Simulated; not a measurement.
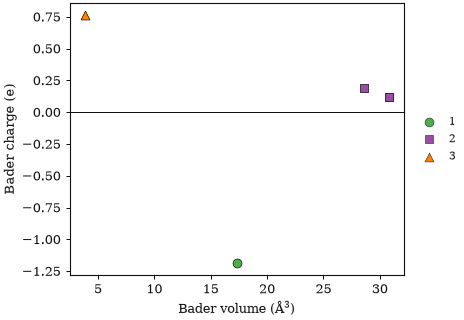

Bader charges of the atoms (positive: electrons lost), against the volumes of their basins.

Calculation on LiCe$_{3}$Ni, space group Cmcm, 10 atoms in the cell.

Method: DFT with PBE, PAW plane waves, spin-polarised, 5×3×2 k mesh.

Q: Which number is which element?

A: 1 is Ni; 2 is Ce; 3 is Li. The Bader charges are Li +0.76 e, Ce from +0.12 to +0.19 e and Ni −1.18 e.

The run may have settled in a state above the lowest, so this need not be the ground state. The structure was built from a prototype or by substitution, so it need not be a known phase. The cell is at 12 GPa in this functional.

Run time: the run behind this (10 atoms in its input) took 96 s of wall time on 2 threads (processor not recorded). The program was a development build.
